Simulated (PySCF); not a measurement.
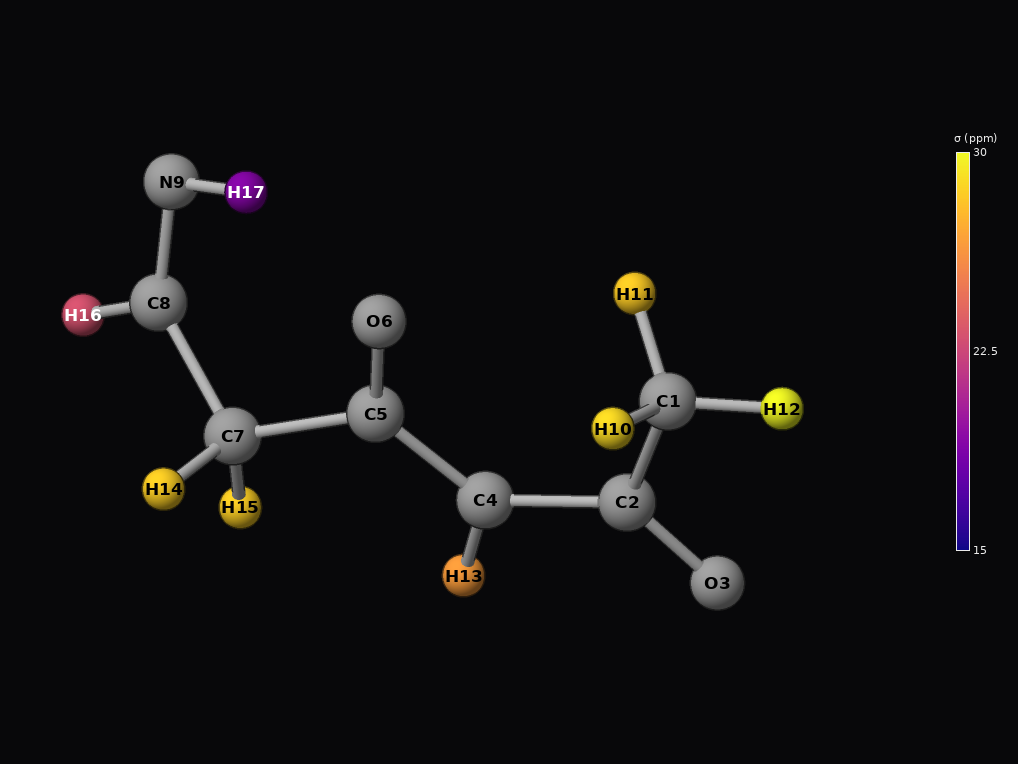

Atoms are coloured by their isotropic NMR shieldings (H only, the others grey). State: charge −1, singlet. The computed structure is the end point of a PBE0-D3(BJ)/def2-SVP optimisation. No frequency run is at hand to confirm it as a minimum. Level of theory: GIAO PBE0/pcSseg-1 NMR shielding, non-relativistic, IEF-PCM acetonitrile (PySCF 2.14.0).

Which H atom is the most shielded (lowest chemical shift)?

H12 (29.94 ppm).

Which H atom is the least shielded (highest chemical shift)?

H17 (19.05 ppm).

How wide is the range of H shifts?

10.89 ppm.

List the isotropic NMR shieldings of the H atoms.

```json
{"atom": "H10", "σ (ppm)": "28.93"}
{"atom": "H11", "σ (ppm)": "28.38"}
{"atom": "H12", "σ (ppm)": "29.94"}
{"atom": "H13", "σ (ppm)": "26.56"}
{"atom": "H14", "σ (ppm)": "28.49"}
{"atom": "H15", "σ (ppm)": "28.52"}
{"atom": "H16", "σ (ppm)": "23.13"}
{"atom": "H17", "σ (ppm)": "19.05"}
```

The PBE0/pcSseg-1 NMR shielding run behind this (17 atoms in its input) took 45 s of wall time on one thread of Intel Xeon Platinum 8259CL, with a peak memory of 0.99 GiB. The host was shared with other jobs.
